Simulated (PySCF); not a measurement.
# CH$_{3}$Cl$_{3}$Ti: geometry relaxation

CH$_{3}$Cl$_{3}$Ti, computed with PBE0-D3(BJ)/def2-SVP geometry optimisation, gas phase (PySCF 2.14.0).

It belongs to a series of runs on one base structure; here: one ligand: Cl to Me.

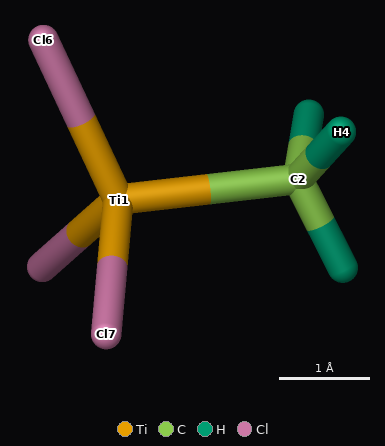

Fig. 1: The starting structure (stick view, seen at a tilt; atoms are numbered from 1 in the order of the input). Sticks mark near contacts.

Input file
```
{"job": {"xc": "PBE0", "basis": "def2-SVP", "d3": "d3bj", "grid": 1, "maxiter": 40, "shake": 0.03, "kind": "geom"}, "charge": 0, "multiplicity": 1}
Ti     0.059470    -0.073770    -0.926500
C     -0.015640    -0.015850     1.104000
H     -1.084660     0.046760     1.480080
H      0.664170     0.864190     1.494030
H      0.457850    -0.940420     1.470110
Cl     2.019450    -0.000200    -1.570630
Cl    -0.975880     1.766870    -1.556730
Cl    -0.986530    -1.733240    -1.578060
```

The first line tells a small driver script what to run in PySCF; the rest is the geometry in Å.

Hardware: 1 CPU thread, shared host.

Launch command:
```bash
OMP_NUM_THREADS=1 python <driver script> task.json out
```

Output
```
step   0  E = -2268.89883983  max force = 0.047038
step   1  E = -2268.91144598  max force = 0.012286
step   2  E = -2268.91239709  max force = 0.002994
step   3  E = -2268.91257665  max force = 0.003428
step   4  E = -2268.91248177  max force = 0.005112
step   5  E = -2268.91256104  max force = 0.002810
step   6  E = -2268.91266339  max force = 0.000986
step   7  E = -2268.91266858  max force = 0.000991
step   8  E = -2268.91269047  max force = 0.000582
step   9  E = -2268.91270701  max force = 0.000386
step  10  E = -2268.91271407  max force = 0.000355
optimisation converged
```

Trajectory as extended XYZ (Å, eV, eV/Å), 11 frames, from step=0 to step=10
```
8
Properties=species:S:1:pos:R:3:forces:R:3 step=0 energy=-61739.88217
Ti    0.0595   -0.0738   -0.9265   -1.4725   2.4188   1.1359
C    -0.0156   -0.0158    1.1040    0.5954   1.2529   0.8751
H    -1.0847    0.0468    1.4801    1.0354   0.0992  -0.3400
H     0.6642    0.8642    1.4940   -1.3957  -1.3286  -0.7226
H     0.4578   -0.9404    1.4701   -0.0492  -0.2040   0.0417
Cl    2.0194   -0.0002   -1.5706    2.1348  -0.0809  -0.5569
Cl   -0.9759    1.7669   -1.5567    0.1697  -0.3233   0.1566
Cl   -0.9865   -1.7332   -1.5781   -1.0179  -1.8339  -0.5898
8
Properties=species:S:1:pos:R:3:forces:R:3 step=1 energy=-61740.22520
Ti    0.0320   -0.0345   -0.9228   -0.4242   0.6317   0.0772
C     0.0016   -0.0093    1.0979    0.3134  -0.3063   0.0089
H    -1.0278    0.0681    1.4723   -0.1055   0.0389  -0.0213
H     0.6153    0.8321    1.4479    0.0018   0.2149  -0.0217
H     0.4702   -0.9443    1.4588   -0.0888  -0.0029  -0.0893
Cl    2.0803   -0.0074   -1.5588    0.3950  -0.0567  -0.0426
Cl   -0.9952    1.7947   -1.5236    0.0803  -0.1538   0.1199
Cl   -1.0382   -1.7850   -1.5554   -0.1720  -0.3657  -0.0311
8
Properties=species:S:1:pos:R:3:forces:R:3 step=2 energy=-61740.25108
Ti    0.0107   -0.0185   -0.9256   -0.0868   0.0875  -0.1166
C     0.0218   -0.0115    1.0842    0.1540  -0.1112   0.0624
H    -1.0092    0.0681    1.4600   -0.0457   0.0087  -0.0213
H     0.6278    0.8445    1.4205    0.0034   0.0649  -0.0149
H     0.4865   -0.9536    1.4246   -0.0245   0.0149  -0.0387
Cl    2.0839   -0.0171   -1.5517    0.0452  -0.0214   0.0121
Cl   -1.0171    1.8079   -1.4823   -0.0214   0.0125   0.0565
Cl   -1.0661   -1.8054   -1.5134   -0.0241  -0.0559   0.0606
8
Properties=species:S:1:pos:R:3:forces:R:3 step=3 energy=-61740.25597
Ti   -0.0165   -0.0067   -0.9347    0.0820  -0.1763  -0.1368
C     0.0543   -0.0136    1.0692    0.0040   0.0180   0.0350
H    -0.9764    0.0647    1.4516    0.0111  -0.0152  -0.0164
H     0.6543    0.8537    1.3891    0.0228  -0.0109   0.0010
H     0.5209   -0.9594    1.3886    0.0257   0.0078   0.0029
Cl    2.0640   -0.0253   -1.5736   -0.1337   0.0075   0.0161
Cl   -1.0595    1.8243   -1.4280   -0.0566   0.0473   0.0215
Cl   -1.1028   -1.8234   -1.4458    0.0447   0.1216   0.0767
8
Properties=species:S:1:pos:R:3:forces:R:3 step=4 energy=-61740.25339
Ti   -0.0512    0.0009   -0.9445    0.1526  -0.2629  -0.0759
C     0.0995   -0.0149    1.0529   -0.0806   0.0963   0.0060
H    -0.9272    0.0570    1.4499    0.0420  -0.0268   0.0091
H     0.6958    0.8619    1.3546    0.0285  -0.0571   0.0155
H     0.5746   -0.9615    1.3513    0.0543   0.0020   0.0327
Cl    2.0176   -0.0290   -1.6317   -0.2021   0.0269   0.0148
Cl   -1.1214    1.8351   -1.3590   -0.0554   0.0307  -0.0185
Cl   -1.1494   -1.8353   -1.3571    0.0607   0.1909   0.0163
8
Properties=species:S:1:pos:R:3:forces:R:3 step=5 energy=-61740.25554
Ti   -0.0688   -0.0001   -0.9463    0.1005  -0.1445   0.0158
C     0.1248   -0.0158    1.0513   -0.0705   0.0831  -0.0275
H    -0.8962    0.0486    1.4639    0.0429  -0.0188   0.0165
H     0.7221    0.8627    1.3458    0.0132  -0.0506   0.0071
H     0.6105   -0.9593    1.3429    0.0455  -0.0008   0.0244
Cl    1.9784   -0.0234   -1.6798   -0.1281   0.0210   0.0081
Cl   -1.1577    1.8319   -1.3308   -0.0279  -0.0008  -0.0273
Cl   -1.1749   -1.8302   -1.3308    0.0244   0.1114  -0.0172
8
Properties=species:S:1:pos:R:3:forces:R:3 step=6 energy=-61740.25833
Ti   -0.0718   -0.0046   -0.9418    0.0149   0.0006   0.0507
C     0.1313   -0.0157    1.0575   -0.0255   0.0156  -0.0356
H    -0.8847    0.0451    1.4806    0.0127  -0.0090   0.0148
H     0.7308    0.8607    1.3510    0.0136  -0.0083  -0.0029
H     0.6239   -0.9558    1.3516    0.0226   0.0068  -0.0001
Cl    1.9588   -0.0178   -1.6992   -0.0113   0.0082  -0.0125
Cl   -1.1683    1.8224   -1.3380   -0.0075  -0.0179  -0.0054
Cl   -1.1818   -1.8200   -1.3454   -0.0196   0.0040  -0.0090
8
Properties=species:S:1:pos:R:3:forces:R:3 step=7 energy=-61740.25847
Ti   -0.0933   -0.0060   -0.9374   -0.0174   0.0471   0.0510
C     0.1586   -0.0154    1.0552   -0.0234  -0.0047  -0.0103
H    -0.8472    0.0359    1.5029    0.0066  -0.0030   0.0188
H     0.7591    0.8639    1.3363    0.0067   0.0105  -0.0041
H     0.6668   -0.9506    1.3387    0.0116   0.0010  -0.0065
Cl    1.9147   -0.0107   -1.7444    0.0501   0.0016  -0.0185
Cl   -1.2082    1.8135   -1.3131    0.0011  -0.0083  -0.0108
Cl   -1.2123   -1.8162   -1.3221   -0.0354  -0.0441  -0.0196
8
Properties=species:S:1:pos:R:3:forces:R:3 step=8 energy=-61740.25907
Ti   -0.0948   -0.0066   -0.9360   -0.0114   0.0292   0.0299
C     0.1590   -0.0150    1.0563   -0.0198  -0.0001  -0.0050
H    -0.8447    0.0353    1.5089    0.0070  -0.0027   0.0126
H     0.7602    0.8650    1.3352    0.0020   0.0040  -0.0072
H     0.6698   -0.9494    1.3381    0.0107   0.0021  -0.0080
Cl    1.9142   -0.0099   -1.7443    0.0288   0.0004  -0.0097
Cl   -1.2103    1.8116   -1.3166    0.0031  -0.0084  -0.0039
Cl   -1.2151   -1.8167   -1.3252   -0.0204  -0.0245  -0.0088
8
Properties=species:S:1:pos:R:3:forces:R:3 step=9 energy=-61740.25952
Ti   -0.0963   -0.0068   -0.9346    0.0019   0.0005   0.0008
C     0.1582   -0.0148    1.0570   -0.0199   0.0014   0.0021
H    -0.8429    0.0349    1.5152    0.0047  -0.0032   0.0072
H     0.7602    0.8658    1.3326    0.0028   0.0006  -0.0063
H     0.6712   -0.9489    1.3360    0.0116   0.0041  -0.0073
Cl    1.9162   -0.0098   -1.7389    0.0002   0.0003  -0.0026
Cl   -1.2104    1.8106   -1.3201    0.0013  -0.0034   0.0012
Cl   -1.2182   -1.8167   -1.3309   -0.0026  -0.0004   0.0048
8
Properties=species:S:1:pos:R:3:forces:R:3 step=10 energy=-61740.25971
Ti   -0.0992   -0.0074   -0.9333    0.0071  -0.0124  -0.0182
C     0.1581   -0.0145    1.0572   -0.0141   0.0015   0.0095
H    -0.8391    0.0321    1.5240    0.0040  -0.0034   0.0018
H     0.7605    0.8675    1.3278    0.0005   0.0005  -0.0042
H     0.6773   -0.9467    1.3316    0.0087   0.0030  -0.0047
Cl    1.9156   -0.0102   -1.7339   -0.0121  -0.0004  -0.0031
Cl   -1.2118    1.8095   -1.3224   -0.0013   0.0023   0.0051
Cl   -1.2232   -1.8160   -1.3346    0.0072   0.0088   0.0138
```

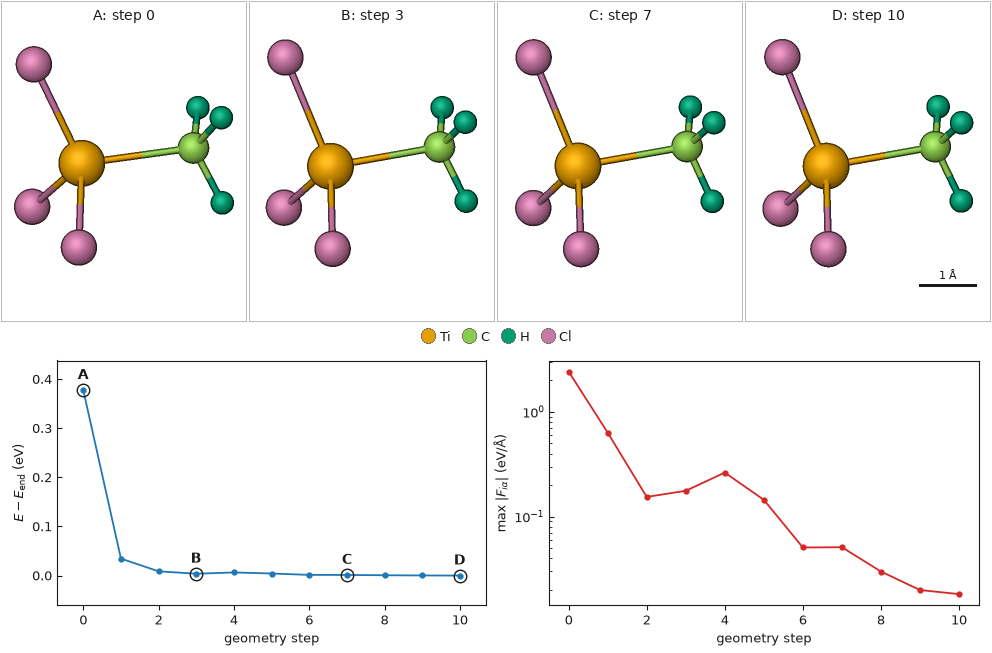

Fig. 2: Frames of the relaxation (ball-and-stick view, seen at a tilt) above the curves, on which the letters mark them (steps are counted from 0).

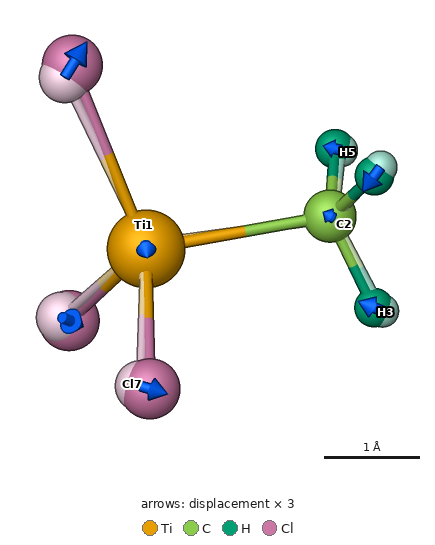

Fig. 3: Start (faint) and end (solid) with the displacements as blue arrows, magnified 3 times (ball-and-stick view, seen at a tilt). The two geometries are laid on each other by the best rigid fit. The energy falls by 0.378 eV in 10 geometry steps. The largest force component goes from 2.4 to 0.018 eV/Å. The largest move after the best rigid fit is that of Cl6, 0.15 Å. Largest moves by element: Cl 0.15 Å, H 0.11 Å, Ti 0.08 Å, C 0.05 Å. Among the contacts that change: Ti1–Cl6 2.064 → 2.168 Å, Ti1–Cl8 2.067 → 2.167 Å, C2–H4 1.178 → 1.102 Å, Ti1–Cl7 2.204 → 2.166 Å. Among the angles that change: C2–Ti1–Cl6 110.2° → 104.3°, H4–C2–H5 105.6° → 111.0°, Cl6–Ti1–Cl7 109.1° → 114.3°. (Atoms are counted from 1 in the order of the input.)

Summary

- outcome: converged
- total energy: −2268.912714 hartree
- dipole moment: 1.57 D
- point group: C3
- wall time: 2.4 min
- peak memory: 0.48 GiB

Hardware used: one thread of AMD EPYC. The machine was shared with other jobs.
